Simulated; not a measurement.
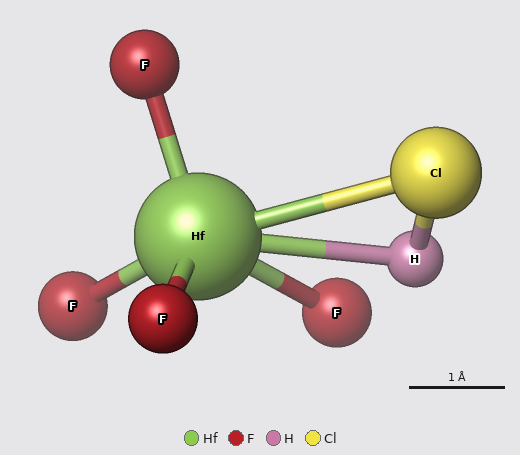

Figure 1. The starting structure (ball-and-stick view, seen at a tilt). Sticks mark near contacts. Bond lengths as drawn: Cl–H 1.51 Å, Cl–Hf 2.66 Å, F–Hf 1.89 to 2.10 Å and H–Hf 2.37 Å.

**HfHClF4: molecular dynamics (part 1 of 4)**

HfHClF4, computed with RKS PBE0/def2-SVP.

It belongs to a series of runs on one base structure; here: dynamics from the highest image of the converged band.

### The input
```yaml
crystal:
  periodic: [false, false, false]
  atoms:
    - { symbol: Hf, position_ang: [-0.468649, -0.330603, 0.103895] }
    - { symbol: F, position_ang: [1.581396, -0.383802, -0.335602] }
    - { symbol: F, position_ang: [-0.494962, -2.218734, -0.074287] }
    - { symbol: F, position_ang: [-1.854227, 0.145529, -1.098265] }
    - { symbol: F, position_ang: [-1.019747, -0.081173, 1.898741] }
    - { symbol: H, position_ang: [1.559178, 0.82142, -0.331351] }
    - { symbol: Cl, position_ang: [0.697014, 2.047363, -0.163129] }
basis:
  gaussian: { orbitals: def2-SVP }
hamiltonian:
  xc: pbe0
md:
  timestep: 0.5
  n_steps: 200
  ensemble: nve
  temperature: 100.0
  initial_velocities: maxwell_boltzmann
  seed: 11839
```

Launch command:
```bash
dft run input.yaml --threads 2 --pin off --max-ram 3072MiB --backend cpu --events-out ev --progress --plain --runs-dir out
```

### Log
```
Engine: dft, aarch64-unknown-linux-gnu
Functional definition: PBE0
  parameter a = 0.25
  parameter kappa = 0.804
  parameter beta = 0.06672455060314922
  exchange = (1 - a)*pbe_x(kappa = kappa, mu = beta*pi^2/3) + a*exact_x
  correlation = pbe_c(beta = beta)
1120 factors; integrals over basis functions are off by at most 3.8e-4 eV
mean field evaluation 1: about -24688.5212 eV, gradient 6.4e1 eV
mean field evaluation 2: about -24661.4557 eV, gradient 1.5e2 eV
mean field evaluation 4: about -24695.1005 eV, gradient 5.9e0 eV
mean field evaluation 8: about -24695.2065 eV, gradient 8.4e-2 eV
mean field evaluation 16: about -24695.2066 eV, gradient 4.6e-5 eV
mean field -24695.20655904 eV, -907.5321020323 hartree, gradient 4.6e-5 eV, S^2 0.000000; 0 other end points of the search recorded, 0 dependent functions left out
the calculation of the forces begins
reference -24695.20661625 eV, -907.5321041348 hartree; 33, 33 occupied and 78, 78 virtual orbitals, 1120 factors
md step     0: t =     0.00 fs  T =   100.0 K  F+E_penalty+E_count = -24695.20655904 eV  E_kin = 0.064630 eV  conserved = -24695.14192904 eV  (27 SCF iters)
these checks for a lower state are left out or cut short: starts, cluster_reference, orbital_swaps, neighbouring_geometries, increment
1120 factors; integrals over basis functions are off by at most 3.8e-4 eV
mean field -24695.20634571 eV, -907.5320941929 hartree, gradient 1.7e-5 eV, S^2 0.000000; 0 other end points of the search recorded, 0 dependent functions left out
the calculation of the forces begins
reference -24695.20640292 eV, -907.5320962952 hartree; 33, 33 occupied and 78, 78 virtual orbitals, 1120 factors
md step     1: t =     0.50 fs  T =    99.7 K  F+E_penalty+E_count = -24695.20634571 eV  E_kin = 0.064417 eV  conserved = -24695.14192845 eV  (32 SCF iters)
[... from here on the SCF iterations and repeated set-up lines of each step are left out, up to the last step ...]
md step     2: t =     1.00 fs  T =    98.6 K  F+E_penalty+E_count = -24695.20566398 eV  E_kin = 0.063738 eV  conserved = -24695.14192632 eV  (32 SCF iters)
md step     3: t =     1.50 fs  T =    96.9 K  F+E_penalty+E_count = -24695.20454758 eV  E_kin = 0.062625 eV  conserved = -24695.14192294 eV  (32 SCF iters)
md step     4: t =     2.00 fs  T =    94.6 K  F+E_penalty+E_count = -24695.20304997 eV  E_kin = 0.061131 eV  conserved = -24695.14191853 eV  (32 SCF iters)
md step     5: t =     2.50 fs  T =    91.8 K  F+E_penalty+E_count = -24695.20124130 eV  E_kin = 0.059328 eV  conserved = -24695.14191332 eV  (32 SCF iters)
md step     6: t =     3.00 fs  T =    88.7 K  F+E_penalty+E_count = -24695.19920446 eV  E_kin = 0.057297 eV  conserved = -24695.14190765 eV  (32 SCF iters)
md step     7: t =     3.50 fs  T =    85.3 K  F+E_penalty+E_count = -24695.19703031 eV  E_kin = 0.055129 eV  conserved = -24695.14190175 eV  (32 SCF iters)
md step     8: t =     4.00 fs  T =    81.9 K  F+E_penalty+E_count = -24695.19481285 eV  E_kin = 0.052917 eV  conserved = -24695.14189583 eV  (32 SCF iters)
md step     9: t =     4.50 fs  T =    78.5 K  F+E_penalty+E_count = -24695.19264476 eV  E_kin = 0.050754 eV  conserved = -24695.14189044 eV  (32 SCF iters)
md step    10: t =     5.00 fs  T =    75.4 K  F+E_penalty+E_count = -24695.19061206 eV  E_kin = 0.048726 eV  conserved = -24695.14188569 eV  (32 SCF iters)
md step    11: t =     5.50 fs  T =    72.6 K  F+E_penalty+E_count = -24695.18879073 eV  E_kin = 0.046909 eV  conserved = -24695.14188177 eV  (32 SCF iters)
md step    12: t =     6.00 fs  T =    70.2 K  F+E_penalty+E_count = -24695.18724354 eV  E_kin = 0.045365 eV  conserved = -24695.14187880 eV  (32 SCF iters)
md step    13: t =     6.50 fs  T =    68.3 K  F+E_penalty+E_count = -24695.18601808 eV  E_kin = 0.044141 eV  conserved = -24695.14187683 eV  (32 SCF iters)
md step    14: t =     7.00 fs  T =    67.0 K  F+E_penalty+E_count = -24695.18514595 eV  E_kin = 0.043270 eV  conserved = -24695.14187582 eV  (32 SCF iters)
md step    15: t =     7.50 fs  T =    66.2 K  F+E_penalty+E_count = -24695.18464318 eV  E_kin = 0.042767 eV  conserved = -24695.14187568 eV  (32 SCF iters)
md step    16: t =     8.00 fs  T =    66.0 K  F+E_penalty+E_count = -24695.18451171 eV  E_kin = 0.042635 eV  conserved = -24695.14187625 eV  (32 SCF iters)
md step    17: t =     8.50 fs  T =    66.3 K  F+E_penalty+E_count = -24695.18474192 eV  E_kin = 0.042865 eV  conserved = -24695.14187732 eV  (28 SCF iters)
md step    18: t =     9.00 fs  T =    67.2 K  F+E_penalty+E_count = -24695.18531571 eV  E_kin = 0.043437 eV  conserved = -24695.14187867 eV  (32 SCF iters)
md step    19: t =     9.50 fs  T =    68.6 K  F+E_penalty+E_count = -24695.18621008 eV  E_kin = 0.044330 eV  conserved = -24695.14188006 eV  (32 SCF iters)
md step    20: t =    10.00 fs  T =    70.4 K  F+E_penalty+E_count = -24695.18740080 eV  E_kin = 0.045519 eV  conserved = -24695.14188148 eV  (32 SCF iters)
md step    21: t =    10.50 fs  T =    72.7 K  F+E_penalty+E_count = -24695.18886494 eV  E_kin = 0.046983 eV  conserved = -24695.14188241 eV  (32 SCF iters)
md step    22: t =    11.00 fs  T =    75.4 K  F+E_penalty+E_count = -24695.19058440 eV  E_kin = 0.048701 eV  conserved = -24695.14188294 eV  (32 SCF iters)
md step    23: t =    11.50 fs  T =    78.4 K  F+E_penalty+E_count = -24695.19254666 eV  E_kin = 0.050663 eV  conserved = -24695.14188316 eV  (32 SCF iters)
md step    24: t =    12.00 fs  T =    81.8 K  F+E_penalty+E_count = -24695.19474483 eV  E_kin = 0.052862 eV  conserved = -24695.14188301 eV  (32 SCF iters)
md step    25: t =    12.50 fs  T =    85.6 K  F+E_penalty+E_count = -24695.19717682 eV  E_kin = 0.055294 eV  conserved = -24695.14188277 eV  (32 SCF iters)
md step    26: t =    13.00 fs  T =    89.7 K  F+E_penalty+E_count = -24695.19984212 eV  E_kin = 0.057959 eV  conserved = -24695.14188268 eV  (32 SCF iters)
md step    27: t =    13.50 fs  T =    94.2 K  F+E_penalty+E_count = -24695.20273789 eV  E_kin = 0.060855 eV  conserved = -24695.14188318 eV  (32 SCF iters)
md step    28: t =    14.00 fs  T =    99.0 K  F+E_penalty+E_count = -24695.20585374 eV  E_kin = 0.063969 eV  conserved = -24695.14188484 eV  (32 SCF iters)
md step    29: t =    14.50 fs  T =   104.1 K  F+E_penalty+E_count = -24695.20916525 eV  E_kin = 0.067278 eV  conserved = -24695.14188764 eV  (32 SCF iters)
md step    30: t =    15.00 fs  T =   109.5 K  F+E_penalty+E_count = -24695.21262968 eV  E_kin = 0.070738 eV  conserved = -24695.14189209 eV  (32 SCF iters)
md step    31: t =    15.50 fs  T =   114.9 K  F+E_penalty+E_count = -24695.21618121 eV  E_kin = 0.074283 eV  conserved = -24695.14189830 eV  (32 SCF iters)
md step    32: t =    16.00 fs  T =   120.4 K  F+E_penalty+E_count = -24695.21973005 eV  E_kin = 0.077824 eV  conserved = -24695.14190611 eV  (32 SCF iters)
md step    33: t =    16.50 fs  T =   125.7 K  F+E_penalty+E_count = -24695.22316566 eV  E_kin = 0.081251 eV  conserved = -24695.14191492 eV  (32 SCF iters)
md step    34: t =    17.00 fs  T =   130.7 K  F+E_penalty+E_count = -24695.22636592 eV  E_kin = 0.084442 eV  conserved = -24695.14192374 eV  (32 SCF iters)
md step    35: t =    17.50 fs  T =   135.0 K  F+E_penalty+E_count = -24695.22921272 eV  E_kin = 0.087282 eV  conserved = -24695.14193114 eV  (27 SCF iters)
md step    36: t =    18.00 fs  T =   138.8 K  F+E_penalty+E_count = -24695.23161327 eV  E_kin = 0.089678 eV  conserved = -24695.14193549 eV  (32 SCF iters)
md step    37: t =    18.50 fs  T =   141.7 K  F+E_penalty+E_count = -24695.23352437 eV  E_kin = 0.091589 eV  conserved = -24695.14193525 eV  (32 SCF iters)
md step    38: t =    19.00 fs  T =   144.0 K  F+E_penalty+E_count = -24695.23497409 eV  E_kin = 0.093045 eV  conserved = -24695.14192950 eV  (32 SCF iters)
md step    39: t =    19.50 fs  T =   145.7 K  F+E_penalty+E_count = -24695.23607377 eV  E_kin = 0.094155 eV  conserved = -24695.14191845 eV  (32 SCF iters)
md step    40: t =    20.00 fs  T =   147.2 K  F+E_penalty+E_count = -24695.23701253 eV  E_kin = 0.095109 eV  conserved = -24695.14190375 eV  (32 SCF iters)
md step    41: t =    20.50 fs  T =   148.8 K  F+E_penalty+E_count = -24695.23803012 eV  E_kin = 0.096141 eV  conserved = -24695.14188865 eV  (32 SCF iters)
md step    42: t =    21.00 fs  T =   150.8 K  F+E_penalty+E_count = -24695.23936813 eV  E_kin = 0.097491 eV  conserved = -24695.14187671 eV  (31 SCF iters)
md step    43: t =    21.50 fs  T =   153.7 K  F+E_penalty+E_count = -24695.24121171 eV  E_kin = 0.099340 eV  conserved = -24695.14187170 eV  (31 SCF iters)
md step    44: t =    22.00 fs  T =   157.4 K  F+E_penalty+E_count = -24695.24363497 eV  E_kin = 0.101759 eV  conserved = -24695.14187576 eV  (31 SCF iters)
md step    45: t =    22.50 fs  T =   162.0 K  F+E_penalty+E_count = -24695.24657008 eV  E_kin = 0.104681 eV  conserved = -24695.14188862 eV  (32 SCF iters)
md step    46: t =    23.00 fs  T =   167.0 K  F+E_penalty+E_count = -24695.24981263 eV  E_kin = 0.107905 eV  conserved = -24695.14190760 eV  (32 SCF iters)
md step    47: t =    23.50 fs  T =   172.0 K  F+E_penalty+E_count = -24695.25306438 eV  E_kin = 0.111136 eV  conserved = -24695.14192822 eV  (32 SCF iters)
md step    48: t =    24.00 fs  T =   176.5 K  F+E_penalty+E_count = -24695.25600301 eV  E_kin = 0.114057 eV  conserved = -24695.14194553 eV  (32 SCF iters)
md step    49: t =    24.50 fs  T =   180.1 K  F+E_penalty+E_count = -24695.25835938 eV  E_kin = 0.116404 eV  conserved = -24695.14195554 eV  (32 SCF iters)
md step    50: t =    25.00 fs  T =   182.6 K  F+E_penalty+E_count = -24695.25998061 eV  E_kin = 0.118025 eV  conserved = -24695.14195564 eV  (32 SCF iters)
md step    51: t =    25.50 fs  T =   184.0 K  F+E_penalty+E_count = -24695.26086636 eV  E_kin = 0.118920 eV  conserved = -24695.14194626 eV  (32 SCF iters)
md step    52: t =    26.00 fs  T =   184.5 K  F+E_penalty+E_count = -24695.26116751 eV  E_kin = 0.119238 eV  conserved = -24695.14192918 eV  (28 SCF iters)
md step    53: t =    26.50 fs  T =   184.5 K  F+E_penalty+E_count = -24695.26115541 eV  E_kin = 0.119247 eV  conserved = -24695.14190801 eV  (32 SCF iters)
md step    54: t =    27.00 fs  T =   184.6 K  F+E_penalty+E_count = -24695.26116661 eV  E_kin = 0.119280 eV  conserved = -24695.14188691 eV  (32 SCF iters)
md step    55: t =    27.50 fs  T =   185.2 K  F+E_penalty+E_count = -24695.26153692 eV  E_kin = 0.119667 eV  conserved = -24695.14186991 eV  (32 SCF iters)
md step    56: t =    28.00 fs  T =   186.7 K  F+E_penalty+E_count = -24695.26253621 eV  E_kin = 0.120676 eV  conserved = -24695.14186052 eV  (31 SCF iters)
md step    57: t =    28.50 fs  T =   189.5 K  F+E_penalty+E_count = -24695.26431347 eV  E_kin = 0.122452 eV  conserved = -24695.14186101 eV  (31 SCF iters)
md step    58: t =    29.00 fs  T =   193.4 K  F+E_penalty+E_count = -24695.26686166 eV  E_kin = 0.124990 eV  conserved = -24695.14187202 eV  (32 SCF iters)
md step    59: t =    29.50 fs  T =   198.2 K  F+E_penalty+E_count = -24695.27000878 eV  E_kin = 0.128117 eV  conserved = -24695.14189227 eV  (32 SCF iters)
md step    60: t =    30.00 fs  T =   203.5 K  F+E_penalty+E_count = -24695.27344046 eV  E_kin = 0.131522 eV  conserved = -24695.14191850 eV  (32 SCF iters)
md step    61: t =    30.50 fs  T =   208.6 K  F+E_penalty+E_count = -24695.27675495 eV  E_kin = 0.134810 eV  conserved = -24695.14194497 eV  (32 SCF iters)
md step    62: t =    31.00 fs  T =   212.9 K  F+E_penalty+E_count = -24695.27954942 eV  E_kin = 0.137584 eV  conserved = -24695.14196559 eV  (32 SCF iters)
md step    63: t =    31.50 fs  T =   215.9 K  F+E_penalty+E_count = -24695.28152029 eV  E_kin = 0.139546 eV  conserved = -24695.14197401 eV  (32 SCF iters)
md step    64: t =    32.00 fs  T =   217.5 K  F+E_penalty+E_count = -24695.28255952 eV  E_kin = 0.140593 eV  conserved = -24695.14196616 eV  (32 SCF iters)
md step    65: t =    32.50 fs  T =   218.0 K  F+E_penalty+E_count = -24695.28281373 eV  E_kin = 0.140872 eV  conserved = -24695.14194223 eV  (32 SCF iters)
md step    66: t =    33.00 fs  T =   217.8 K  F+E_penalty+E_count = -24695.28267690 eV  E_kin = 0.140769 eV  conserved = -24695.14190770 eV  (32 SCF iters)
md step    67: t =    33.50 fs  T =   217.9 K  F+E_penalty+E_count = -24695.28270162 eV  E_kin = 0.140829 eV  conserved = -24695.14187256 eV  (32 SCF iters)
md step    68: t =    34.00 fs  T =   219.1 K  F+E_penalty+E_count = -24695.28344297 eV  E_kin = 0.141595 eV  conserved = -24695.14184831 eV  (32 SCF iters)
md step    69: t =    34.50 fs  T =   221.9 K  F+E_penalty+E_count = -24695.28528148 eV  E_kin = 0.143438 eV  conserved = -24695.14184379 eV  (32 SCF iters)
md step    70: t =    35.00 fs  T =   226.6 K  F+E_penalty+E_count = -24695.28829014 eV  E_kin = 0.146429 eV  conserved = -24695.14186098 eV  (29 SCF iters)
md step    71: t =    35.50 fs  T =   232.6 K  F+E_penalty+E_count = -24695.29220232 eV  E_kin = 0.150308 eV  conserved = -24695.14189451 eV  (32 SCF iters)
md step    72: t =    36.00 fs  T =   239.1 K  F+E_penalty+E_count = -24695.29649499 eV  E_kin = 0.154561 eV  conserved = -24695.14193353 eV  (32 SCF iters)
md step    73: t =    36.50 fs  T =   245.4 K  F+E_penalty+E_count = -24695.30055654 eV  E_kin = 0.158591 eV  conserved = -24695.14196601 eV  (32 SCF iters)
md step    74: t =    37.00 fs  T =   250.5 K  F+E_penalty+E_count = -24695.30387493 eV  E_kin = 0.161892 eV  conserved = -24695.14198276 eV  (31 SCF iters)
md step    75: t =    37.50 fs  T =   254.1 K  F+E_penalty+E_count = -24695.30618157 eV  E_kin = 0.164201 eV  conserved = -24695.14198013 eV  (32 SCF iters)
md step    76: t =    38.00 fs  T =   256.2 K  F+E_penalty+E_count = -24695.30751101 eV  E_kin = 0.165551 eV  conserved = -24695.14196018 eV  (32 SCF iters)
md step    77: t =    38.50 fs  T =   257.2 K  F+E_penalty+E_count = -24695.30817136 eV  E_kin = 0.166242 eV  conserved = -24695.14192925 eV  (32 SCF iters)
md step    78: t =    39.00 fs  T =   258.0 K  F+E_penalty+E_count = -24695.30864714 eV  E_kin = 0.166752 eV  conserved = -24695.14189553 eV  (32 SCF iters)
md step    79: t =    39.50 fs  T =   259.3 K  F+E_penalty+E_count = -24695.30946938 eV  E_kin = 0.167602 eV  conserved = -24695.14186735 eV  (32 SCF iters)
md step    80: t =    40.00 fs  T =   261.9 K  F+E_penalty+E_count = -24695.31108507 eV  E_kin = 0.169234 eV  conserved = -24695.14185095 eV  (32 SCF iters)
md step    81: t =    40.50 fs  T =   266.0 K  F+E_penalty+E_count = -24695.31375413 eV  E_kin = 0.171904 eV  conserved = -24695.14185023 eV  (32 SCF iters)
md step    82: t =    41.00 fs  T =   271.7 K  F+E_penalty+E_count = -24695.31748847 eV  E_kin = 0.175623 eV  conserved = -24695.14186570 eV  (32 SCF iters)
md step    83: t =    41.50 fs  T =   278.7 K  F+E_penalty+E_count = -24695.32204428 eV  E_kin = 0.180150 eV  conserved = -24695.14189447 eV  (32 SCF iters)
md step    84: t =    42.00 fs  T =   286.3 K  F+E_penalty+E_count = -24695.32697016 eV  E_kin = 0.185040 eV  conserved = -24695.14193031 eV  (32 SCF iters)
md step    85: t =    42.50 fs  T =   293.6 K  F+E_penalty+E_count = -24695.33170715 eV  E_kin = 0.189743 eV  conserved = -24695.14196457 eV  (32 SCF iters)
md step    86: t =    43.00 fs  T =   299.8 K  F+E_penalty+E_count = -24695.33572668 eV  E_kin = 0.193739 eV  conserved = -24695.14198776 eV  (32 SCF iters)
md step    87: t =    43.50 fs  T =   304.3 K  F+E_penalty+E_count = -24695.33867967 eV  E_kin = 0.196688 eV  conserved = -24695.14199202 eV  (32 SCF iters)
md step    88: t =    44.00 fs  T =   307.2 K  F+E_penalty+E_count = -24695.34051659 eV  E_kin = 0.198542 eV  conserved = -24695.14197415 eV  (32 SCF iters)
md step    89: t =    44.50 fs  T =   308.8 K  F+E_penalty+E_count = -24695.34153330 eV  E_kin = 0.199595 eV  conserved = -24695.14193781 eV  (29 SCF iters)
md step    90: t =    45.00 fs  T =   310.1 K  F+E_penalty+E_count = -24695.34230915 eV  E_kin = 0.200415 eV  conserved = -24695.14189381 eV  (32 SCF iters)
md step    91: t =    45.50 fs  T =   312.1 K  F+E_penalty+E_count = -24695.34353690 eV  E_kin = 0.201680 eV  conserved = -24695.14185698 eV  (32 SCF iters)
md step    92: t =    46.00 fs  T =   315.6 K  F+E_penalty+E_count = -24695.34579204 eV  E_kin = 0.203951 eV  conserved = -24695.14184083 eV  (32 SCF iters)
md step    93: t =    46.50 fs  T =   321.0 K  F+E_penalty+E_count = -24695.34932557 eV  E_kin = 0.207474 eV  conserved = -24695.14185175 eV  (32 SCF iters)
md step    94: t =    47.00 fs  T =   328.1 K  F+E_penalty+E_count = -24695.35396704 eV  E_kin = 0.212081 eV  conserved = -24695.14188603 eV  (32 SCF iters)
md step    95: t =    47.50 fs  T =   336.1 K  F+E_penalty+E_count = -24695.35918156 eV  E_kin = 0.217250 eV  conserved = -24695.14193152 eV  (32 SCF iters)
md step    96: t =    48.00 fs  T =   343.9 K  F+E_penalty+E_count = -24695.36425660 eV  E_kin = 0.222284 eV  conserved = -24695.14197280 eV  (32 SCF iters)
md step    97: t =    48.50 fs  T =   350.5 K  F+E_penalty+E_count = -24695.36854054 eV  E_kin = 0.226543 eV  conserved = -24695.14199718 eV  (31 SCF iters)
md step    98: t =    49.00 fs  T =   355.3 K  F+E_penalty+E_count = -24695.37164146 eV  E_kin = 0.229643 eV  conserved = -24695.14199868 eV  (31 SCF iters)
md step    99: t =    49.50 fs  T =   358.3 K  F+E_penalty+E_count = -24695.37352422 eV  E_kin = 0.231545 eV  conserved = -24695.14197879 eV  (32 SCF iters)
md step   100: t =    50.00 fs  T =   359.8 K  F+E_penalty+E_count = -24695.37449091 eV  E_kin = 0.232546 eV  conserved = -24695.14194475 eV  (32 SCF iters)
md step   101: t =    50.50 fs  T =   360.8 K  F+E_penalty+E_count = -24695.37507025 eV  E_kin = 0.233164 eV  conserved = -24695.14190653 eV  (32 SCF iters)
md step   102: t =    51.00 fs  T =   362.0 K  F+E_penalty+E_count = -24695.37586097 eV  E_kin = 0.233987 eV  conserved = -24695.14187411 eV  (32 SCF iters)
md step   103: t =    51.50 fs  T =   364.4 K  F+E_penalty+E_count = -24695.37737382 eV  E_kin = 0.235519 eV  conserved = -24695.14185523 eV  (32 SCF iters)
md step   104: t =    52.00 fs  T =   368.3 K  F+E_penalty+E_count = -24695.37990694 eV  E_kin = 0.238053 eV  conserved = -24695.14185426 eV  (32 SCF iters)
md step   105: t =    52.50 fs  T =   373.8 K  F+E_penalty+E_count = -24695.38347533 eV  E_kin = 0.241604 eV  conserved = -24695.14187156 eV  (32 SCF iters)
md step   106: t =    53.00 fs  T =   380.5 K  F+E_penalty+E_count = -24695.38780506 eV  E_kin = 0.245902 eV  conserved = -24695.14190344 eV  (32 SCF iters)
```

The PBE0/def2-SVP dynamics run behind this (7 atoms in its input) took 12 min on 2 threads of Arm Neoverse V2, with a peak memory of 0.26 GiB. The host was shared, and the program was a development build.
